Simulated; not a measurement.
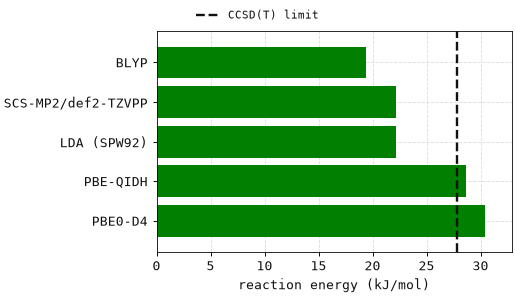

Electronic reaction energy of AlHSeClF ([F][Al]([Cl])[SeH]) + H₂O (O) → AlH₂SeOF ([OH][Al]([F])[SeH]) + HCl (Cl) (SMILES in brackets) at several levels (functionals in def2-TZVPP unless a basis is named), isolated molecules at PBE0-D4 triple-zeta geometries, minima by their frequencies, no zero-point or thermal terms. The line is frozen-core CCSD(T) at the basis limit (MP2 extrapolated from triple and quadruple zeta, plus CCSD(T) less MP2 in a smaller set). PBE-QIDH holds a correlation term that converges slowly with the basis, so part of the distance to the limit is basis error. No dispersion term is added to BLYP and PBE-QIDH. The distance of SCS-MP2/def2-TZVPP to the limit includes basis error. The limit lies 5.1 kJ/mol from CCSD(T)/def2-TZVPP, so the line itself is uncertain by a part of that.

> What range do the values span, the line included?

From 19.4 kJ/mol (BLYP) to 30.4 kJ/mol (PBE0-D4).

> What do zero-point energy and temperature add?

Zero-point change −7.1 kJ/mol; at 298.15 K and 1 bar the CCSD(T) limit plus thermal terms gives an enthalpy of reaction of 20.4 and a free energy of 21.9 kJ/mol (harmonic PBE0-D4 modes, ideal gas).

Note: no scalar relativity up to krypton; outer-core shells are correlated without core-valence functions, which makes the correlated values less sure.
